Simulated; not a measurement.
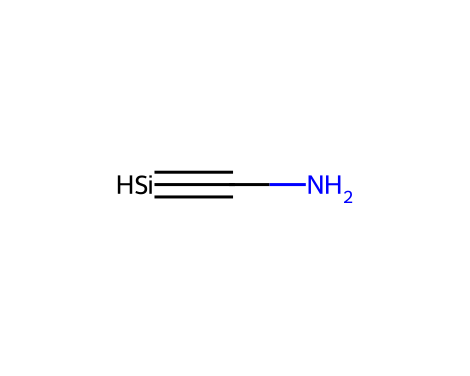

Give its SMILES.

NC#[SiH]

Give the formula, hydrogens included.

CH3NSi.

An optimisation with PBE0-D4/def2-TZVP gave a structure of which point group?

Cs.

The parts below concern this one geometry. Atoms keep their numbers from picture to picture. Computed geometry: PBE0-D4/def2-TZVP optimisation. No frequency run is at hand to confirm it as a minimum.

## Geometry

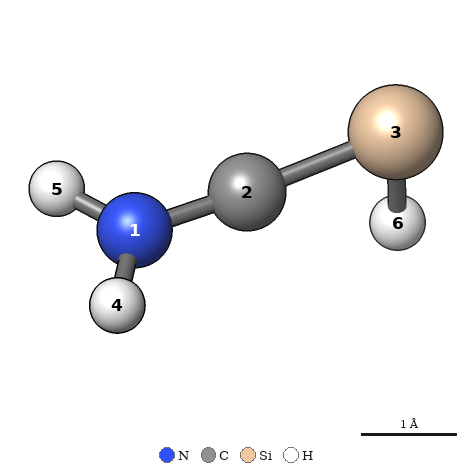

Atoms carry their numbers in the input. No frequency run is at hand to confirm it as a minimum.

Describe the coordination of atom 3.

Si3 has 2 neighbours (C2 at 1.71, H6 at 1.53 Å); the arrangement is bent.

Describe the coordination of atom 1.

N1 has 3 neighbours (C2 at 1.28, H4 at 1.01, H5 at 1.01 Å); the arrangement is trigonal planar.

How are the neighbours of atom 2 arranged?

C2 has 2 neighbours (N1 at 1.28, Si3 at 1.71 Å); the arrangement is linear.

## Electronic properties

No frequency run is at hand to confirm it as a minimum. Method: RKS PBE0-D4/def2-TZVPP.

Give the LUMO energy (Kohn–Sham orbital) at this level.

−0.80 eV.

What is the HOMO energy (Kohn–Sham orbital)?

−6.24 eV.

## Dipole moment

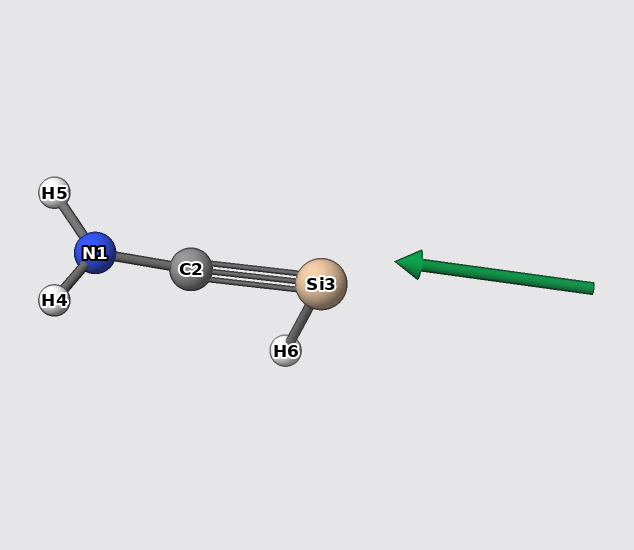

The arrow beside the molecule shows the direction of the dipole moment, from the negative to the positive end (its length means nothing). No frequency run is at hand to confirm it as a minimum. Properties computed with RKS PBE0-D4/def2-TZVP.

How large is the dipole moment?

4.10 D; it points from the side of Si3, H6 to the side of H4, H5 (the outermost atoms at the two ends).

## Charges

The questions are on Mulliken charges. No frequency run is at hand to confirm it as a minimum. Properties computed with RKS PBE0-D4/def2-TZVP.

Give the Mulliken charges atom by atom.

```tsv
atom	value (e)
N1	−0.38
C2	−0.03
Si3	−0.12
H4	0.26
H5	0.26
H6	0.00
```

Mulliken values depend strongly on the basis set and can even reverse the polarity of a bond.

Wall-clock times with 6 atoms in the input: PBE0-D4/def2-TZVPP, 1.4 s; PBE0-D4/def2-TZVP relaxation, 22 s. They ran on 2 threads of Arm Neoverse V2. Launch command: `dft run in.yaml --threads 2 --pin off --events-out ev --progress --plain --max-ram 4352MiB`. This isn't a like-for-like benchmark. The hosts were shared, and the program was a development build.
